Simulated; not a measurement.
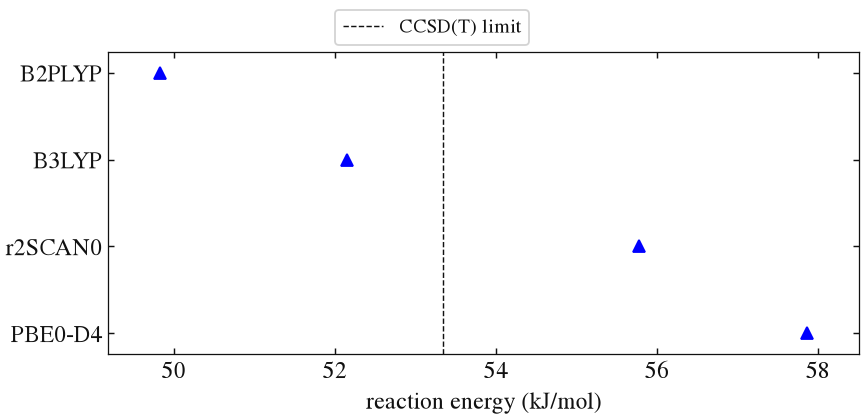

Electronic reaction energy of GeNH₂Cl ([NH2][Ge][Cl]) [singlet] + H₂O (O) → GeNH₃O ([NH2][Ge][OH]) [singlet] + HCl (Cl) (SMILES in brackets) at several levels (functionals in def2-TZVPP unless a basis is named), isolated molecules at PBE0-D4 triple-zeta geometries, minima by their frequencies, no zero-point or thermal terms. The line is frozen-core CCSD(T) at the basis limit (MP2 extrapolated from triple and quadruple zeta, plus CCSD(T) less MP2 in a smaller set). B2PLYP holds a correlation term that converges slowly with the basis, so part of the distance to the limit is basis error. No dispersion term is added to B2PLYP, B3LYP and r2SCAN0. The limit lies 6.4 kJ/mol from CCSD(T)/def2-TZVPP, so the line itself is uncertain by a part of that.

Question: Which level comes closest to the line (CCSD(T) limit), and which misses most?

Answer: Closest B3LYP (52.2 kJ/mol), against 53.3 kJ/mol; farthest PBE0-D4 (57.9 kJ/mol).

Question: What do zero-point energy and temperature add?

Answer: Zero-point change −7.3 kJ/mol; at 298.15 K and 1 bar the CCSD(T) limit plus thermal terms gives an enthalpy of reaction of 45.5 and a free energy of 47.5 kJ/mol (harmonic PBE0-D4 modes, ideal gas).

Caveats: no scalar relativity up to krypton; outer-core shells are correlated without core-valence functions, which makes the correlated values less sure.
